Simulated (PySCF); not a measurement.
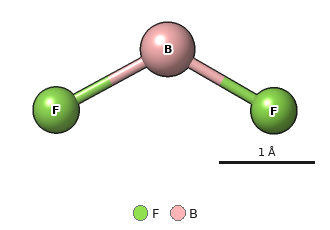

*The input geometry (ball-and-stick view, seen on its broad side).*

Bond lengths as drawn: B–F 1.29 to 1.34 Å.

# Geometry relaxation of BF₂ (charge +1)

- system: BF₂, charge +1
- method: B3LYP/6-31G*, RKS (PySCF 2.14.0)

The atoms were displaced at random from an optimised geometry. The geometry is that of the parent species in another charge or spin state.

## Input file (run.py)
```python
from pyscf import gto, dft, symm
from pyscf.hessian import thermo
from pyscf.geomopt.geometric_solver import kernel as optimise

mol = gto.M(
    atom='''
F      0.525393    -1.029017     0.162096
B      0.272992     0.238962     0.187718
F     -0.847022     0.737940    -0.343741
''',
    basis='6-31g*',
    charge=1,
    max_memory=1860,
    verbose=3,
)

mf = dft.RKS(mol)
mf.xc = 'b3lyp'
mf.grids.level = 4
mf.conv_tol = 1e-10
mf = mf.newton()
converged, mol_eq = optimise(mf, maxsteps=80)
print('converged:', converged)
print(mol_eq.tostring())

mf.reset(mol_eq)
mol = mol_eq
mf.kernel()
e_tot = mf.e_tot
print('Final energy', e_tot)
hess = mf.Hessian().kernel()
modes = thermo.harmonic_analysis(mol, hess)
thermo.dump_normal_mode(mol, modes)
symm.geom.TOLERANCE = 1e-3  # for the symmetry number
th = thermo.thermo(mf, modes['freq_au'], 298.15, 101325)
thermo.dump_thermo(mol, th)
```

Machine: 1 thread of AMD EPYC (Zen 3), 64 GiB of memory available, shared host.

Command:
```bash
OMP_NUM_THREADS=1 python run.py
```

## Log
```
#|     Arguments passed to driver run_optimizer():      |#
customengine              <pyscf.geomopt.geometric_solver.PySCFEngine object>
maxiter                   80
----------------------------------------------------------
Custom engine selected.
Bonds will be generated from interatomic distances less than 1.20 times sum of covalent radii
9 internal coordinates being used (instead of 9 Cartesians)
Internal coordinate system (atoms numbered from 1):
Distance 1-2
Distance 2-3
Angle 1-2-3
Translation-X 1-3
Translation-Y 1-3
Translation-Z 1-3
Rotation-A 1-3
Rotation-B 1-3
Rotation-C 1-3
<class 'geometric.internal.Distance'> : 2
<class 'geometric.internal.Angle'> : 1
<class 'geometric.internal.TranslationX'> : 1
<class 'geometric.internal.TranslationY'> : 1
<class 'geometric.internal.TranslationZ'> : 1
<class 'geometric.internal.RotationA'> : 1
<class 'geometric.internal.RotationB'> : 1
<class 'geometric.internal.RotationC'> : 1
> ===== Optimization Info: ====
> Job type: Energy minimization
> Maximum number of optimization cycles: 80
> Initial / maximum trust radius (Angstrom): 0.100 / 0.300
> Convergence Criteria:
> Will converge when all 5 criteria are reached:
>  |Delta-E| < 1.00e-06
>  RMS-Grad  < 3.00e-04
>  Max-Grad  < 4.50e-04
>  RMS-Disp  < 1.20e-03
>  Max-Disp  < 1.80e-03
> === End Optimization Info ===

Geometry optimization cycle 1
Cartesian coordinates (Angstrom)
 Atom        New coordinates             dX        dY        dZ
   F   0.525393  -1.029017   0.162096    0.000000  0.000000  0.000000
   B   0.272992   0.238962   0.187718    0.000000  0.000000  0.000000
   F  -0.847022   0.737940  -0.343741    0.000000  0.000000  0.000000

WARN: Mole.unit (angstrom) is changed to Bohr

converged SCF energy = -224.185774143383
--------------- SecondOrderRKS_Scanner gradients ---------------
         x                y                z
0 F    -0.0302519515    -0.0534409526    -0.0227825404
1 B     0.1083603497     0.0649390245     0.0656628747
2 F    -0.0781053559    -0.0115158557    -0.0428854755
----------------------------------------------
cycle 1: E = -224.185774143  dE = -224.186  norm(grad) = 0.180646
Step    0 : Gradient = 1.043e-01/1.424e-01 (rms/max) Energy = -224.1857741434
Hessian Eigenvalues: 5.00000e-02 5.00000e-02 5.00000e-02 ... 2.50000e-01 5.80284e-01 6.91435e-01

Geometry optimization cycle 2
Cartesian coordinates (Angstrom)
 Atom        New coordinates             dX        dY        dZ
   F   0.594925  -1.025330   0.199516    0.069532  0.003687  0.037420
   B   0.181470   0.165485   0.129928   -0.091522 -0.073477 -0.057790
   F  -0.825061   0.807897  -0.323322    0.021961  0.069957  0.020419
converged SCF energy = -224.221951086632
--------------- SecondOrderRKS_Scanner gradients ---------------
         x                y                z
0 F    -0.0155734332    -0.0335431149    -0.0124909029
1 B     0.0594907797     0.0377375014     0.0363121376
2 F    -0.0439109272    -0.0042083969    -0.0238254868
----------------------------------------------
cycle 2: E = -224.221951087  dE = -0.0361769  norm(grad) = 0.101583
Step    1 : Displace = 9.858e-02/1.309e-01 (rms/max) Trust = 1.000e-01 (=) Grad = 5.865e-02/7.926e-02 (rms/max) E (change) = -224.2219510866 (-3.618e-02) Quality = 1.248
Hessian Eigenvalues: 5.00000e-02 5.00000e-02 5.00000e-02 ... 1.54517e-01 5.33171e-01 6.77282e-01

Geometry optimization cycle 3
Cartesian coordinates (Angstrom)
 Atom        New coordinates             dX        dY        dZ
   F   0.671719  -0.978176   0.246555    0.076794  0.047154  0.047039
   B   0.042116   0.047391   0.041237   -0.139354 -0.118094 -0.088691
   F  -0.762909   0.879353  -0.281505    0.062151  0.071456  0.041817
converged SCF energy = -224.243292390345
--------------- SecondOrderRKS_Scanner gradients ---------------
         x                y                z
0 F    -0.0176760757     0.0139696573    -0.0076124435
1 B    -0.0115735945     0.0278416602    -0.0026447980
2 F     0.0292206233    -0.0417640705     0.0102572724
----------------------------------------------
cycle 3: E = -224.24329239  dE = -0.0213413  norm(grad) = 0.0646911
Step    2 : Displace = 1.441e-01/2.031e-01 (rms/max) Trust = 1.414e-01 (+) Grad = 3.735e-02/5.199e-02 (rms/max) E (change) = -224.2432923903 (-2.134e-02) Quality = 1.026
Updating Hessian using 2 steps from history
Hessian Eigenvalues: 4.99999e-02 5.00000e-02 5.00000e-02 ... 1.12003e-01 6.54395e-01 7.49336e-01

Geometry optimization cycle 4
Cartesian coordinates (Angstrom)
 Atom        New coordinates             dX        dY        dZ
   F   0.710562  -0.977542   0.266883    0.038843  0.000634  0.020328
   B   0.006229   0.001128   0.016293   -0.035887 -0.046263 -0.024944
   F  -0.764990   0.923544  -0.276863   -0.002081  0.044191  0.004642
converged SCF energy = -224.247115861548
--------------- SecondOrderRKS_Scanner gradients ---------------
         x                y                z
0 F    -0.0041064919     0.0015782365    -0.0019500382
1 B     0.0082109896    -0.0027810422     0.0040068822
2 F    -0.0041038772     0.0011705303    -0.0020458321
----------------------------------------------
cycle 4: E = -224.247115862  dE = -0.00382347  norm(grad) = 0.0116946
Step    3 : Displace = 5.143e-02/6.348e-02 (rms/max) Trust = 2.000e-01 (+) Grad = 6.752e-03/9.550e-03 (rms/max) E (change) = -224.2471158615 (-3.823e-03) Quality = 1.080
Hessian Eigenvalues: 4.99992e-02 5.00000e-02 5.00000e-02 ... 8.76941e-02 6.74849e-01 8.23537e-01

Geometry optimization cycle 5
Cartesian coordinates (Angstrom)
 Atom        New coordinates             dX        dY        dZ
   F   0.721508  -0.969680   0.272510    0.010946  0.007862  0.005627
   B  -0.013689  -0.015272   0.003483   -0.019918 -0.016400 -0.012809
   F  -0.755936   0.933042  -0.270068    0.009054  0.009499  0.006795
converged SCF energy = -224.247379103943
--------------- SecondOrderRKS_Scanner gradients ---------------
         x                y                z
0 F    -0.0002292757    -0.0001191533    -0.0001048122
1 B     0.0007760820    -0.0001679996     0.0003910861
2 F    -0.0005465235     0.0002811403    -0.0002847969
----------------------------------------------
cycle 5: E = -224.247379104  dE = -0.000263242  norm(grad) = 0.00114894
Step    4 : Displace = 2.049e-02/2.895e-02 (rms/max) Trust = 2.828e-01 (+) Grad = 6.633e-04/8.851e-04 (rms/max) E (change) = -224.2473791039 (-2.632e-04) Quality = 1.102
Hessian Eigenvalues: 4.99466e-02 5.00000e-02 5.00000e-02 ... 7.90062e-02 6.74802e-01 8.19594e-01

Geometry optimization cycle 6
Cartesian coordinates (Angstrom)
 Atom        New coordinates             dX        dY        dZ
   F   0.722700  -0.968711   0.271940    0.001193  0.000969 -0.000570
   B  -0.016035  -0.017244   0.001963   -0.002346 -0.001972 -0.001521
   F  -0.754780   0.934245  -0.268033    0.001156  0.001203  0.002035
converged SCF energy = -224.247382160896
--------------- SecondOrderRKS_Scanner gradients ---------------
         x                y                z
0 F    -0.0000148126     0.0000219856     0.0000255695
1 B     0.0000212291    -0.0000277849     0.0000086122
2 F    -0.0000064047     0.0000057914    -0.0000341791
----------------------------------------------
cycle 6: E = -224.247382161  dE = -3.05695e-06  norm(grad) = 6.24195e-05
Step    5 : Displace = 2.442e-03/3.448e-03 (rms/max) Trust = 3.000e-01 (+) Grad = 3.604e-05/3.683e-05 (rms/max) E (change) = -224.2473821609 (-3.057e-06) Quality = 0.982
Hessian Eigenvalues: 4.59752e-02 5.00000e-02 5.00000e-02 ... 8.43615e-02 6.72584e-01 8.18968e-01

Geometry optimization cycle 7
Cartesian coordinates (Angstrom)
 Atom        New coordinates             dX        dY        dZ
   F   0.722812  -0.968964   0.270760    0.000112 -0.000253 -0.001180
   B  -0.016043  -0.017230   0.001959   -0.000008  0.000014 -0.000004
   F  -0.754884   0.934489  -0.266851   -0.000104  0.000244  0.001182
converged SCF energy = -224.247382198192
--------------- SecondOrderRKS_Scanner gradients ---------------
         x                y                z
0 F     0.0000026430    -0.0000004039     0.0000317402
1 B    -0.0000146204     0.0000185284    -0.0000045122
2 F     0.0000119876    -0.0000181330    -0.0000272302
----------------------------------------------
cycle 7: E = -224.247382198  dE = -3.72953e-08  norm(grad) = 5.29717e-05
```

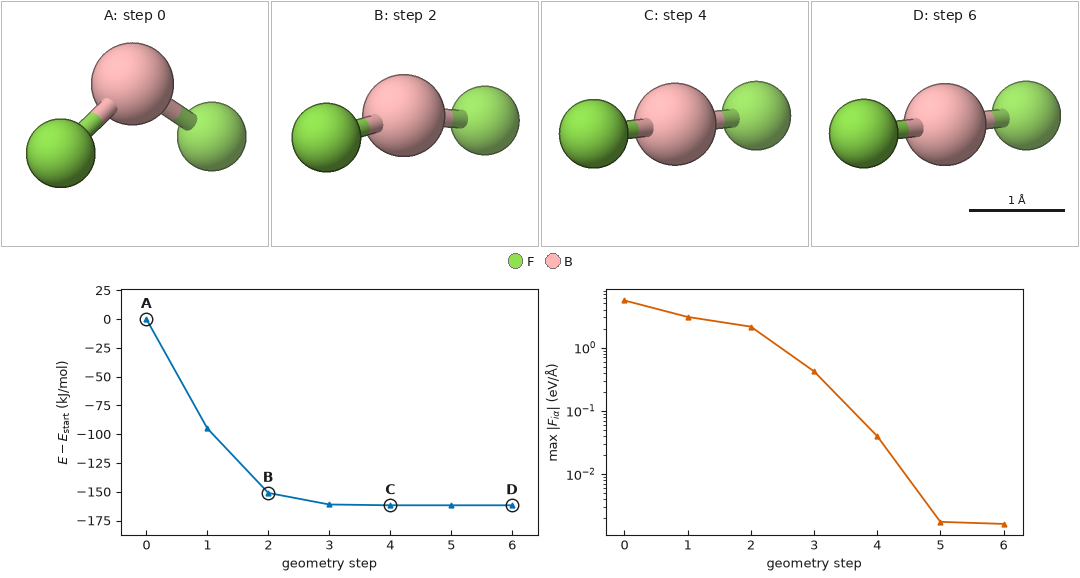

*Frames of the relaxation (ball-and-stick view, seen at a tilt) above the curves, on which the letters mark them (steps are counted from 0).*

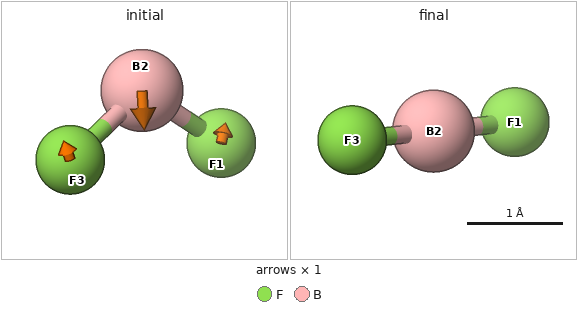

*Before (left) and after (right) the relaxation, at one scale (ball-and-stick view, seen at a tilt). The orange arrows give the displacements, at true length.*

Over 6 geometry steps the energy falls by 161.8 kJ/mol. Largest force component: 5.6 eV/Å at the start, 0.0016 eV/Å at the end. The largest move after the best rigid fit is that of B2, 0.43 Å. By element the largest moves are B 0.43 Å, F 0.23 Å. Among the contacts that change: B2–F3 1.336 → 1.234 Å, F1–B2 1.293 → 1.234 Å. Among the angles that change: F1–B2–F3 121.5° → 180.0°. (Atoms are counted from 1 in the order of the input.)

```
Step    6 : Displace = 1.078e-05/1.514e-05 (rms/max) Trust = 3.000e-01 (=) Grad = 3.058e-05/3.484e-05 (rms/max) E (change) = -224.2473821982 (-3.730e-08) Quality = 0.531
Hessian Eigenvalues: 4.59752e-02 5.00000e-02 5.00000e-02 ... 8.43615e-02 6.72584e-01 8.18968e-01
Converged! =D

converged: True
F           0.72281226       -0.96896368        0.27076017
B          -0.01604338       -0.01723013        0.00195920
F          -0.75488363        0.93448917       -0.26685096
converged SCF energy = -224.247382198192
Final energy -224.24738219819181
Mode                                 0                   1                   2
Irrep
Freq [cm^-1]                      426.0228            426.1726           1017.4161
Reduced mass [au]                  11.9508             11.9508             18.9984
Force const [Dyne/A]                1.2780              1.2789             11.5868
Char temp [K]                     612.9520            613.1675           1463.8352
Normal mode                   x     y     z       x     y     z       x     y     z
       0   F                -0.01 -0.03 -0.07   -0.06 -0.04  0.03    0.10 -0.13  0.04
       1   B                 0.05  0.10  0.24    0.21  0.14 -0.10   -0.00  0.00  0.00
       2   F                -0.01 -0.03 -0.07   -0.06 -0.04  0.03   -0.10  0.13 -0.04
Mode                                 3
Irrep
Freq [cm^-1]                     2091.4995
Reduced mass [au]                  11.9508
Force const [Dyne/A]               30.8010
Char temp [K]                    3009.2021
Normal mode                   x     y     z
       0   F                 0.05 -0.06  0.02
       1   B                -0.16  0.21 -0.06
       2   F                 0.05 -0.06  0.02
temperature 298.1500 [K]
pressure 101325.00 [Pa]
Rotational constants [GHz] 1242854631280.74243 8.72777 8.72777
Symmetry number 2
Zero-point energy (ZPE) 0.00902 [Eh]   23692.705 [J/mol]
                           tot       elec      trans        rot        vib
Entropy [J/mol/K]       222.054      0.000    157.234     57.159      7.661
Cv [J/mol/K]             34.149      0.000     12.472      8.314     13.363
Cp [J/mol/K]             42.463      0.000     20.786      8.314     13.363
Internal energy [J/mol]                      3718.434   2478.956  25279.770
Internal energy [Eh]   -224.23539  -224.24738
Enthalpy [J/mol]                             6197.391   2478.956  25279.770
Enthalpy [Eh]          -224.23445
Gibbs free energy [J/mol]                  -40681.965 -14563.003  22995.544
Gibbs free energy [Eh] -224.25967
```

## Trajectory as extended XYZ (Å, eV, eV/Å), 7 frames, from step=0 to step=6
```
3
Properties=species:S:1:pos:R:3:forces:R:3 step=0 energy=-6100.40569
F     0.5254   -1.0290    0.1621    1.5556   2.7480   1.1715
B     0.2730    0.2390    0.1877   -5.5721  -3.3393  -3.3765
F    -0.8470    0.7379   -0.3437    4.0163   0.5922   2.2053
3
Properties=species:S:1:pos:R:3:forces:R:3 step=1 energy=-6101.39012
F     0.5949   -1.0253    0.1995    0.8008   1.7249   0.6423
B     0.1815    0.1655    0.1299   -3.0591  -1.9405  -1.8672
F    -0.8251    0.8079   -0.3233    2.2580   0.2164   1.2252
3
Properties=species:S:1:pos:R:3:forces:R:3 step=2 energy=-6101.97084
F     0.6717   -0.9782    0.2466    0.9089  -0.7183   0.3914
B     0.0421    0.0474    0.0412    0.5951  -1.4317   0.1360
F    -0.7629    0.8794   -0.2815   -1.5026   2.1476  -0.5274
3
Properties=species:S:1:pos:R:3:forces:R:3 step=3 energy=-6102.07488
F     0.7106   -0.9775    0.2669    0.2112  -0.0812   0.1003
B     0.0062    0.0011    0.0163   -0.4222   0.1430  -0.2060
F    -0.7650    0.9235   -0.2769    0.2110  -0.0602   0.1052
3
Properties=species:S:1:pos:R:3:forces:R:3 step=4 energy=-6102.08205
F     0.7215   -0.9697    0.2725    0.0118   0.0061   0.0054
B    -0.0137   -0.0153    0.0035   -0.0399   0.0086  -0.0201
F    -0.7559    0.9330   -0.2701    0.0281  -0.0145   0.0146
3
Properties=species:S:1:pos:R:3:forces:R:3 step=5 energy=-6102.08213
F     0.7227   -0.9687    0.2719    0.0008  -0.0011  -0.0013
B    -0.0160   -0.0172    0.0020   -0.0011   0.0014  -0.0004
F    -0.7548    0.9342   -0.2680    0.0003  -0.0003   0.0018
3
Properties=species:S:1:pos:R:3:forces:R:3 step=6 energy=-6102.08213
F     0.7228   -0.9690    0.2708   -0.0001   0.0000  -0.0016
B    -0.0160   -0.0172    0.0020    0.0008  -0.0010   0.0002
F    -0.7549    0.9345   -0.2669   -0.0006   0.0009   0.0014
```

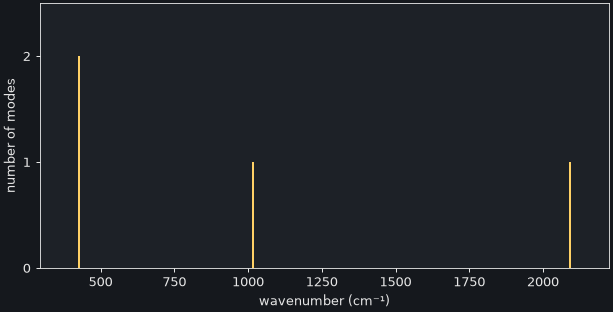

*Harmonic vibrational wavenumbers from the force constants; neighbouring modes closer than 8 cm⁻¹ are counted in one stick.*

4 modes from 426 to 2092 cm⁻¹, none imaginary.

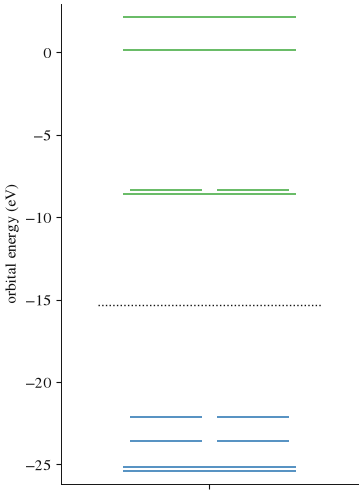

*Orbital energies near the frontier; the dotted line parts filled from empty levels, and levels within 0.02 eV of each other stand side by side.*

Highest filled −22.11 eV, lowest empty −8.57 eV, 13.54 eV apart.

## Key numbers

| quantity | value |
| --- | --- |
| outcome | converged |
| total energy | −224.247382 hartree |
| basis functions | 42 |
| HOMO | −22.11 eV |
| LUMO | −8.57 eV |
| zero-point energy | 0.009024 hartree |
| wavenumbers, lowest and highest | 426 and 2092 cm⁻¹ |
| wall time | 44 s |
| peak memory | 0.61 GiB |
